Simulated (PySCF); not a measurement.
# Run report: AlCl$_{3}$, geometry relaxation

System: AlCl$_{3}$ (aluminum chloride), SMILES [Cl][Al]([Cl])[Cl].
Method: PBE0-D3(BJ)/def2-SVP geometry optimisation, gas phase (PySCF 2.14.0).

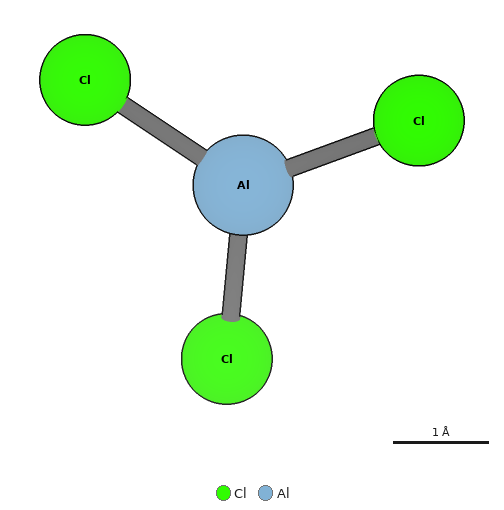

Fig. 1: The starting structure (ball-and-stick view, seen at a tilt). Sticks mark near contacts.

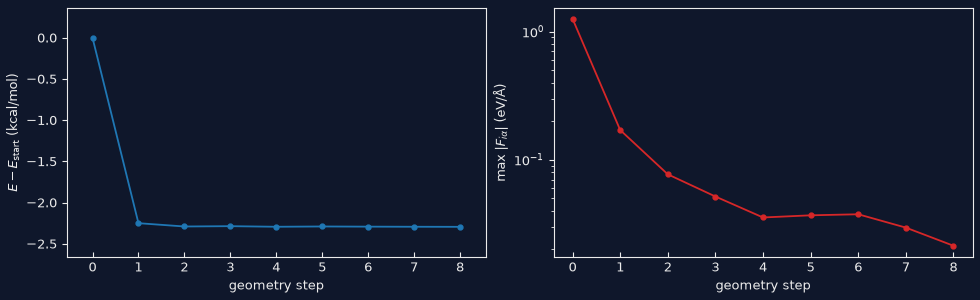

Fig. 2: Progress of the relaxation, step by step (steps are counted from 0).

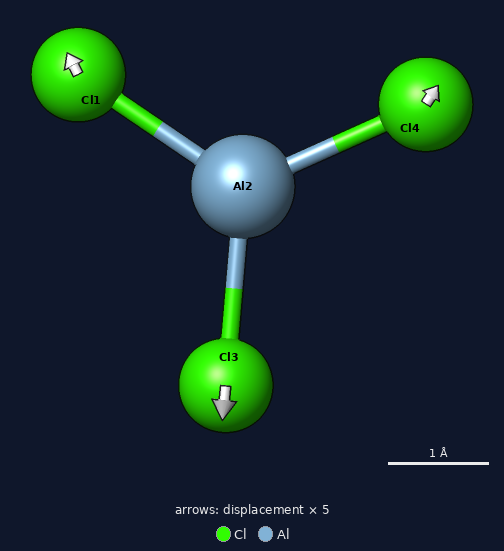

Fig. 3: The starting structure with the displacements as white arrows, magnified 5 times (ball-and-stick view, seen at a tilt). The two geometries are laid on each other by the best rigid fit. Cl3 moves most after the best rigid fit: 0.074 Å. By element the largest moves are Cl 0.074 Å, Al 0.014 Å. Distances before and after: Al2–Cl3 2.015 → 2.077 Å, Cl1–Al2 2.019 → 2.076 Å, Al2–Cl4 2.036 → 2.077 Å. After 8 geometry steps the energy has fallen by 2.29 kcal/mol. Largest force component: 1.3 eV/Å at the start, 0.021 eV/Å at the end. (Atoms are counted from 1 in the order of the input.)

The input that produced these results follows, with the program's output.

**The input**
```
{"job": {"xc": "PBE0", "basis": "def2-SVP", "d3": "d3bj", "grid": 1, "shake": 0.01, "kind": "geom"}, "charge": 0, "multiplicity": 1}
Cl    -1.712060    -0.980370     0.764620
Al    -0.003100    -0.003480     0.315140
Cl     1.762680    -0.859190     0.772600
Cl    -0.009530     1.817660    -0.595800
```

The first line tells a small driver script what to run in PySCF; the rest is the geometry in Å.

Run as:
```bash
OMP_NUM_THREADS=1 python <driver script> task.json out
```

**Output**
```
step   0  E = -1622.16711349  max force = 0.024451
step   1  E = -1622.17069901  max force = 0.003314
step   2  E = -1622.17076308  max force = 0.001496
step   3  E = -1622.17075677  max force = 0.001003
step   4  E = -1622.17076832  max force = 0.000688
step   5  E = -1622.17076274  max force = 0.000716
step   6  E = -1622.17076603  max force = 0.000730
step   7  E = -1622.17076817  max force = 0.000574
step   8  E = -1622.17076961  max force = 0.000415
optimisation converged
```

**Trajectory as extended XYZ (Å, eV, eV/Å), 9 frames, from step=0 to step=8**
```
4
Properties=species:S:1:pos:R:3:forces:R:3 step=0 energy=-44141.41551
Cl   -1.7121   -0.9804    0.7646   -1.1177  -0.5749   0.2298
Al   -0.0031   -0.0035    0.3151   -0.0608   0.3588  -0.1778
Cl    1.7627   -0.8592    0.7726    1.2573  -0.6133   0.3263
Cl   -0.0095    1.8177   -0.5958   -0.0788   0.8294  -0.3783
4
Properties=species:S:1:pos:R:3:forces:R:3 step=1 energy=-44141.51308
Cl   -1.8124   -0.9184    0.8564    0.1546   0.0871  -0.0616
Al   -0.0353    0.0990    0.4542    0.0166  -0.1085   0.0545
Cl    1.7921   -0.7986    0.9215   -0.1704   0.0849  -0.0546
Cl   -0.0856    1.9922   -0.4091   -0.0007  -0.0635   0.0616
4
Properties=species:S:1:pos:R:3:forces:R:3 step=2 energy=-44141.51482
Cl   -1.8094   -0.9186    0.8443    0.0679   0.0330  -0.0312
Al   -0.0350    0.0978    0.4581    0.0103  -0.0568   0.0151
Cl    1.7889   -0.7975    0.9159   -0.0769   0.0331  -0.0242
Cl   -0.0855    1.9925   -0.3953   -0.0013  -0.0093   0.0402
4
Properties=species:S:1:pos:R:3:forces:R:3 step=3 energy=-44141.51465
Cl   -1.8038   -0.9212    0.8262   -0.0501  -0.0389  -0.0191
Al   -0.0342    0.0917    0.4483   -0.0032   0.0432   0.0250
Cl    1.7822   -0.7990    0.9099    0.0516  -0.0319  -0.0071
Cl   -0.0853    2.0026   -0.3614    0.0017   0.0276   0.0012
4
Properties=species:S:1:pos:R:3:forces:R:3 step=4 energy=-44141.51497
Cl   -1.8049   -0.9230    0.8212   -0.0335  -0.0266  -0.0097
Al   -0.0345    0.0943    0.4549   -0.0028   0.0265  -0.0014
Cl    1.7832   -0.8006    0.9067    0.0354  -0.0255  -0.0022
Cl   -0.0849    2.0034   -0.3599    0.0009   0.0255   0.0134
4
Properties=species:S:1:pos:R:3:forces:R:3 step=5 energy=-44141.51482
Cl   -1.8057   -0.9289    0.7987   -0.0339  -0.0197   0.0081
Al   -0.0346    0.0968    0.4617   -0.0048   0.0242  -0.0345
Cl    1.7818   -0.8088    0.8945    0.0368  -0.0280   0.0050
Cl   -0.0825    2.0150   -0.3321    0.0018   0.0234   0.0214
4
Properties=species:S:1:pos:R:3:forces:R:3 step=6 energy=-44141.51491
Cl   -1.8104   -0.9341    0.7696    0.0039   0.0074   0.0153
Al   -0.0348    0.0980    0.4640   -0.0026   0.0023  -0.0375
Cl    1.7804   -0.8246    0.8754   -0.0052  -0.0092  -0.0035
Cl   -0.0764    2.0347   -0.2860    0.0040  -0.0005   0.0257
4
Properties=species:S:1:pos:R:3:forces:R:3 step=7 energy=-44141.51496
Cl   -1.8102   -0.9338    0.7702    0.0024   0.0073   0.0124
Al   -0.0347    0.0978    0.4624   -0.0023   0.0016  -0.0295
Cl    1.7798   -0.8253    0.8753   -0.0041  -0.0087  -0.0058
Cl   -0.0760    2.0354   -0.2851    0.0039  -0.0002   0.0229
4
Properties=species:S:1:pos:R:3:forces:R:3 step=8 energy=-44141.51500
Cl   -1.8096   -0.9340    0.7709    0.0001   0.0069   0.0095
Al   -0.0347    0.0977    0.4608   -0.0018   0.0006  -0.0213
Cl    1.7793   -0.8254    0.8761   -0.0021  -0.0085  -0.0080
Cl   -0.0761    2.0358   -0.2848    0.0038   0.0010   0.0199
```

**Key numbers**

```json
{"quantity": "outcome", "value": "converged"}
{"quantity": "total energy", "value": "−1622.170770 hartree"}
{"quantity": "dipole moment", "value": "0.04 D"}
{"quantity": "point group", "value": "D3h"}
{"quantity": "hardware", "value": "1 CPU thread, shared host"}
{"quantity": "wall time", "value": "15 s"}
{"quantity": "peak memory", "value": "0.32 GiB"}
```

Hardware used: one thread of Arm Neoverse V2. The machine was shared with other jobs.
